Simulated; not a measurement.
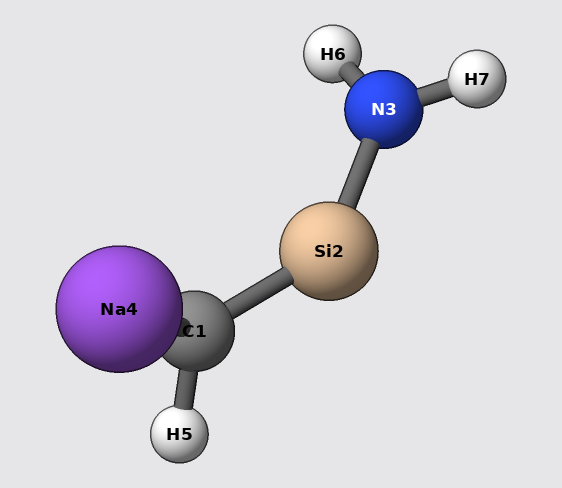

The questions are on Mulliken charges. The species has charge +1 and is a spin singlet. The computed structure is the end point of a PBE0-D4/def2-TZVP optimisation. No frequency run is at hand to confirm it as a minimum. Level of theory: RKS PBE0-D4/def2-TZVP.

Which atom carries the highest charge (most positive or least negative)?

Answer. Na4 (0.82 e).

And the lowest?

Answer. C1 (−0.59 e).

Give the Mulliken charges atom by atom.

```csv
atom,value (e)
C1,−0.59
Si2,0.52
N3,−0.55
Na4,0.82
H5,0.21
H6,0.30
H7,0.30
```

Mulliken values depend strongly on the basis set and can even reverse the polarity of a bond.

Time and hardware: the PBE0-D4/def2-TZVP relaxation behind this (7 atoms in its input) needed 2.5 min (wall time) on 2 threads of Arm Neoverse V1. The host was shared, so the time is rough. The program was a development build.
